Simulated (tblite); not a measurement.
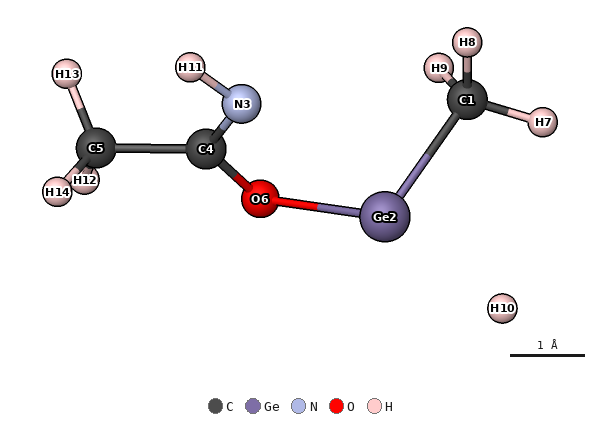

**Figure 1.** The starting structure (ball-and-stick view, seen at a tilt; atoms are numbered from 1 in the order of the input). Sticks mark near contacts.

# C₃H₈GeNO (charge −1): saddle-point search

- system: C₃H₈GeNO, charge −1
- method: GFN2-xTB saddle search (eigenvector following) and harmonic vibrations, gas phase (tblite 0.8.0)

### Log
```
step      E/eV     max force
  0    -534.35424   0.4239
  1    -534.36649   0.2747
  2    -534.36494   0.3176
  3    -534.36427   0.1902
  4    -534.35700   0.3048
  5    -534.35539   0.1688
  6    -534.35818   0.1086
  7    -534.35136   0.2567
  8    -534.35631   0.1018
  9    -534.35268   0.0970
 10    -534.34604   0.1436
 11    -534.34034   0.1024
 12    -534.33257   0.1524
 13    -534.32492   0.0944
 14    -534.31788   0.2777
 15    -534.32528   0.0721
 16    -534.32039   0.0559
 17    -534.31334   0.1089
 18    -534.31817   0.0489
 19    -534.31477   0.0430
 20    -534.31078   0.0403
 21    -534.30707   0.0503
 22    -534.30722   0.0189
 23    -534.30727   0.0103
 24    -534.30727   0.0203
 25    -534.30729   0.0017
lowest wavenumbers (cm-1): -187.5 35.8 48.0 112.6 142.6 153.6
```

### Trajectory as extended XYZ (Å, eV, eV/Å), 8 of the 12 frames kept, from step=0 to step=25
```
14
Properties=species:S:1:pos:R:3:forces:R:3 step=0 energy=-534.35424
C    -2.4328    0.1286    0.7272    0.0210  -0.0140  -0.0290
Ge   -1.4303   -0.3243   -1.0401   -0.2280   0.3230  -0.1530
N     0.5228    1.1054   -0.3129    0.0910  -0.0910   0.0150
C     1.0891   -0.0417   -0.1575   -0.0060  -0.0440   0.0680
C     2.6159   -0.1902   -0.0681   -0.0570   0.0050   0.0290
O     0.4089   -1.1128   -0.1027    0.0640   0.0730   0.0210
H    -3.4496   -0.2576    0.6918    0.0560  -0.0010   0.0080
H    -2.4849    1.2146    0.8216    0.0150   0.0180   0.0240
H    -1.9403   -0.2583    1.6175    0.0370  -0.0380  -0.0430
H    -3.0356   -1.4571   -1.6562    0.0810  -0.1470   0.0800
H     1.1792    1.8846   -0.3533   -0.0330  -0.0570  -0.0230
H     2.8603   -1.2057    0.2307    0.0330  -0.0470   0.0050
H     3.0444    0.5097    0.6507   -0.0610   0.0130  -0.0270
H     3.0528    0.0048   -1.0486   -0.0130   0.0080   0.0250
14
Properties=species:S:1:pos:R:3:forces:R:3 step=4 energy=-534.35700
C    -2.3270    0.1362    0.7216   -0.1130  -0.0530   0.1450
Ge   -1.4675   -0.2626   -1.1174   -0.0590   0.0320  -0.0050
N     0.4702    1.0082   -0.3924    0.0490   0.0040  -0.0110
C     1.0573   -0.1223   -0.1800   -0.0140  -0.0010   0.0050
C     2.5822   -0.1861    0.0032   -0.1250  -0.0200   0.0700
O     0.3998   -1.1993   -0.1523   -0.0040   0.0410  -0.0560
H    -3.2440   -0.4494    0.8554    0.2610   0.1570  -0.0120
H    -2.5912    1.2004    0.7626    0.0400  -0.1750   0.0520
H    -1.6380   -0.0816    1.5462   -0.1710   0.0810  -0.2050
H    -3.2048   -1.2641   -1.7258    0.0880  -0.0590   0.0590
H     1.1010    1.8039   -0.4327    0.0190   0.0210   0.0260
H     2.8981   -1.1799    0.3030   -0.0390  -0.1010   0.0270
H     2.9089    0.5350    0.7504   -0.0180   0.0400   0.0490
H     3.0549    0.0616   -0.9419    0.0870   0.0330  -0.1430
14
Properties=species:S:1:pos:R:3:forces:R:3 step=6 energy=-534.35818
C    -2.2881    0.1110    0.7297   -0.0500   0.0210   0.0170
Ge   -1.4907   -0.2435   -1.1432   -0.0320   0.0280  -0.0040
N     0.4755    1.0035   -0.4693    0.0460  -0.0080   0.0030
C     1.0511   -0.1262   -0.2209    0.0030   0.0230  -0.0050
C     2.5655   -0.1846    0.0399   -0.0040   0.0190   0.0230
O     0.3947   -1.2026   -0.2094   -0.0110   0.0280  -0.0480
H    -3.1422   -0.5413    0.9070    0.0790   0.0440   0.0000
H    -2.6361    1.1471    0.7795    0.0140  -0.0700   0.0250
H    -1.5518   -0.0406    1.5191   -0.0340   0.0280  -0.0590
H    -3.2914   -1.1500   -1.7277    0.0730  -0.0660   0.0460
H     1.1077    1.7989   -0.4872    0.0160   0.0170   0.0280
H     2.8611   -1.1660    0.4079   -0.0600   0.0280  -0.0220
H     2.8511    0.5778    0.7693   -0.0230  -0.0750  -0.0570
H     3.0937    0.0165   -0.8949   -0.0180  -0.0180   0.0530
14
Properties=species:S:1:pos:R:3:forces:R:3 step=11 energy=-534.34034
C    -2.2487    0.0883    0.7260   -0.0340   0.0260   0.0520
Ge   -1.5004   -0.2719   -1.1573   -0.0180   0.0210  -0.0050
N     0.4746    0.9632   -0.5442    0.0160   0.0010   0.0030
C     1.0558   -0.1519   -0.2416   -0.0080   0.0200  -0.0110
C     2.5588   -0.1774    0.0769   -0.0020   0.0020   0.0000
O     0.4155   -1.2351   -0.2145   -0.0170   0.0280  -0.0370
H    -2.9900   -0.6700    0.9789    0.0780   0.0660  -0.0070
H    -2.7470    1.0620    0.7359    0.0240  -0.0860   0.0190
H    -1.4643    0.0921    1.4847   -0.0640   0.0210  -0.0610
H    -3.4240   -0.9373   -1.7244    0.0580  -0.0570   0.0250
H     1.0950    1.7674   -0.5620    0.0160   0.0130   0.0210
H     2.8558   -1.1567    0.4458   -0.0270  -0.0010  -0.0080
H     2.7958    0.5801    0.8259   -0.0090  -0.0370  -0.0160
H     3.1230    0.0473   -0.8301   -0.0130  -0.0170   0.0260
14
Properties=species:S:1:pos:R:3:forces:R:3 step=13 energy=-534.32492
C    -2.2228    0.0542    0.7292   -0.0150   0.0040  -0.0100
Ge   -1.5058   -0.2849   -1.1663   -0.0260   0.0060   0.0020
N     0.4691    0.9398   -0.5876    0.0300  -0.0180   0.0070
C     1.0586   -0.1640   -0.2547   -0.0040   0.0120   0.0000
C     2.5546   -0.1652    0.0997    0.0150  -0.0160   0.0170
O     0.4335   -1.2538   -0.2250   -0.0140   0.0280  -0.0340
H    -2.9123   -0.7422    1.0022    0.0170   0.0020  -0.0010
H    -2.7787    0.9919    0.7418   -0.0150   0.0060   0.0080
H    -1.4280    0.1081    1.4708    0.0130   0.0170   0.0020
H    -3.5026   -0.7543   -1.7409    0.0710  -0.0410   0.0240
H     1.0775    1.7532   -0.6024    0.0070   0.0110   0.0180
H     2.8380   -1.1115    0.5612   -0.0480   0.0670  -0.0460
H     2.7795    0.6556    0.7845   -0.0050  -0.0670  -0.0460
H     3.1394   -0.0269   -0.8126   -0.0260  -0.0120   0.0600
14
Properties=species:S:1:pos:R:3:forces:R:3 step=18 energy=-534.31817
C    -2.2151    0.0590    0.7272   -0.0070   0.0090   0.0010
Ge   -1.5048   -0.3365   -1.1591   -0.0080   0.0160  -0.0010
N     0.4575    0.9010   -0.6163    0.0110   0.0040   0.0040
C     1.0605   -0.1867   -0.2536   -0.0050   0.0100  -0.0070
C     2.5538   -0.1557    0.1065    0.0060  -0.0040  -0.0010
O     0.4507   -1.2823   -0.1942   -0.0080   0.0200  -0.0200
H    -2.9131   -0.7223    1.0224    0.0160   0.0060  -0.0020
H    -2.7609    1.0029    0.7154   -0.0060  -0.0070   0.0060
H    -1.4180    0.1238    1.4663    0.0000   0.0120  -0.0050
H    -3.5132   -0.6982   -1.7325    0.0210  -0.0430   0.0100
H     1.0539    1.7226   -0.6488    0.0100   0.0070   0.0130
H     2.8709   -1.1246    0.4866   -0.0160   0.0080  -0.0090
H     2.7394    0.6088    0.8623   -0.0010  -0.0260  -0.0110
H     3.1384    0.0884   -0.7821   -0.0120  -0.0120   0.0220
14
Properties=species:S:1:pos:R:3:forces:R:3 step=20 energy=-534.31078
C    -2.2054    0.0517    0.7285    0.0000   0.0040  -0.0020
Ge   -1.5043   -0.3816   -1.1516   -0.0140   0.0100   0.0060
N     0.4461    0.8636   -0.6463    0.0160  -0.0140   0.0050
C     1.0635   -0.2069   -0.2525   -0.0110   0.0080  -0.0070
C     2.5540   -0.1442    0.1152   -0.0070  -0.0010  -0.0040
O     0.4698   -1.3078   -0.1650   -0.0020   0.0330  -0.0190
H    -2.8963   -0.7282    1.0437    0.0050   0.0000  -0.0010
H    -2.7589    0.9898    0.6983   -0.0060   0.0030   0.0020
H    -1.4058    0.1372    1.4628    0.0040   0.0070   0.0000
H    -3.5364   -0.5959   -1.7413    0.0300  -0.0260   0.0070
H     1.0291    1.6940   -0.6968    0.0020  -0.0030   0.0090
H     2.8949   -1.1165    0.4636   -0.0080  -0.0020  -0.0020
H     2.7122    0.5963    0.8999   -0.0010  -0.0120  -0.0020
H     3.1375    0.1486   -0.7584   -0.0060  -0.0060   0.0070
14
Properties=species:S:1:pos:R:3:forces:R:3 step=25 energy=-534.30729
C    -2.2157    0.0454    0.7343   -0.0010   0.0000   0.0000
Ge   -1.4950   -0.4470   -1.1231    0.0000  -0.0010   0.0000
N     0.4243    0.8194   -0.6464    0.0000  -0.0010   0.0000
C     1.0691   -0.2281   -0.2315    0.0000   0.0010  -0.0010
C     2.5643   -0.1295    0.1058    0.0000   0.0000   0.0000
O     0.4974   -1.3330   -0.0957    0.0000   0.0000   0.0000
H    -2.9360   -0.7059    1.0547    0.0010   0.0010  -0.0010
H    -2.7389    0.9993    0.6755    0.0010  -0.0010   0.0000
H    -1.4254    0.1212    1.4798    0.0000   0.0000   0.0000
H    -3.5088   -0.4953   -1.7798    0.0000   0.0000   0.0000
H     0.9890    1.6588   -0.7366    0.0000   0.0000   0.0000
H     2.9413   -1.1052    0.4035    0.0010  -0.0010   0.0000
H     2.7136    0.5772    0.9224    0.0000   0.0000   0.0010
H     3.1208    0.2228   -0.7629    0.0000   0.0000   0.0000
```

This output came from the following input.

### Input
```
{"job": {"xc": "GFN2-xTB", "basis": "xTB", "kind": "saddle"}, "charge": -1, "multiplicity": 1}
C     -2.432790     0.128645     0.727158
Ge    -1.430283    -0.324330    -1.040085
N      0.522799     1.105418    -0.312939
C      1.089074    -0.041654    -0.157473
C      2.615865    -0.190237    -0.068104
O      0.408939    -1.112850    -0.102686
H     -3.449580    -0.257612     0.691768
H     -2.484922     1.214630     0.821649
H     -1.940256    -0.258335     1.617453
H     -3.035577    -1.457148    -1.656223
H      1.179154     1.884616    -0.353289
H      2.860337    -1.205658     0.230683
H      3.044444     0.509727     0.650730
H      3.052796     0.004789    -1.048640
```

The first line tells a small driver script what to run in tblite; the rest is the geometry in Å.

Launch command:
```bash
OMP_NUM_THREADS=1 python <driver script> task.json out
```

### Results in brief

| quantity | value |
| --- | --- |
| outcome | converged |
| total energy | −534.3073 eV |
| point group | C1 |
| hardware | 1 CPU thread, shared host |
| wall time | 13 s |
| peak memory | 0.2 GiB |

Hardware: one thread of AMD EPYC. The machine was shared with other jobs.
